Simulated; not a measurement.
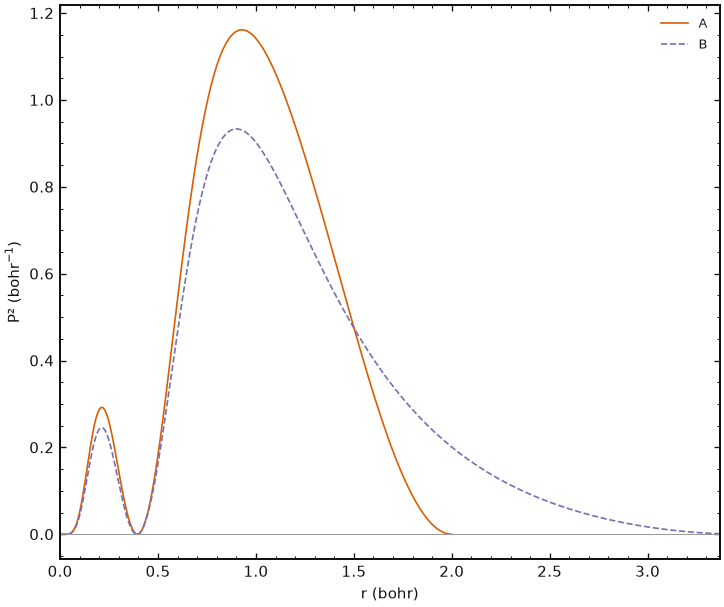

The Bk⁺ ion in [Rn] 5f9 7s1 (high spin) was computed in two surroundings: the hard spherical wall at 2 bohr; the hard spherical wall at 3.5 bohr. Level of theory: scalar-relativistic Kohn-Sham, PBE, spin-polarised, spherical densities, finite nucleus. Computed with the in-house radial solver.

The plot shows P² of the 5f down orbital in both runs (large components where relativistic).

> Assign A and B.

A is the hard spherical wall at 2 bohr (⟨r⟩ = 1.02 bohr, eigenvalue 52.7 eV); B is the hard spherical wall at 3.5 bohr (⟨r⟩ = 1.20 bohr, eigenvalue −0.793 eV). The tighter surroundings squeeze the orbital.

Time and hardware: of two timed runs behind this, the shorter took 0.28 s of wall time and the longer 0.31 s, on one thread (processor not recorded).
